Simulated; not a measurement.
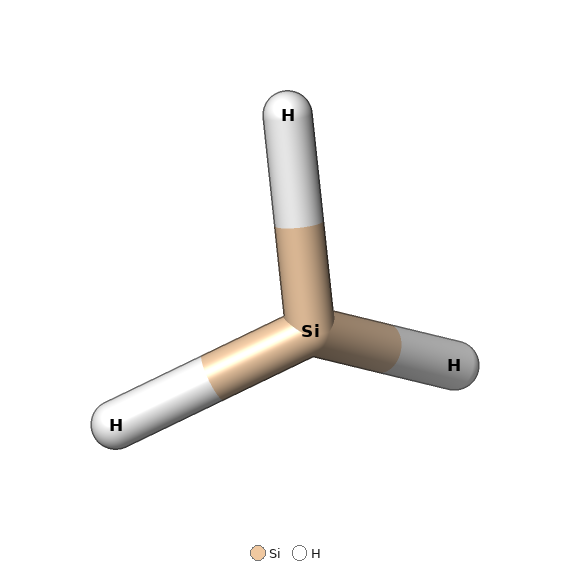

State: neutral, doublet. The computed structure is the end point of a PBE0-D4/def2-TZVP optimisation. Properties computed with UKS PBE0-D4/def2-TZVP.

Predict the main results.

The species is SiH₃.
- dipole moment: 0.03 D
- ⟨S²⟩ of the determinant: 0.753

Run time: the PBE0-D4/def2-TZVP relaxation behind this (4 atoms in its input) needed 0.95 s of wall time on 4 threads (processor not recorded). The program was a development build.
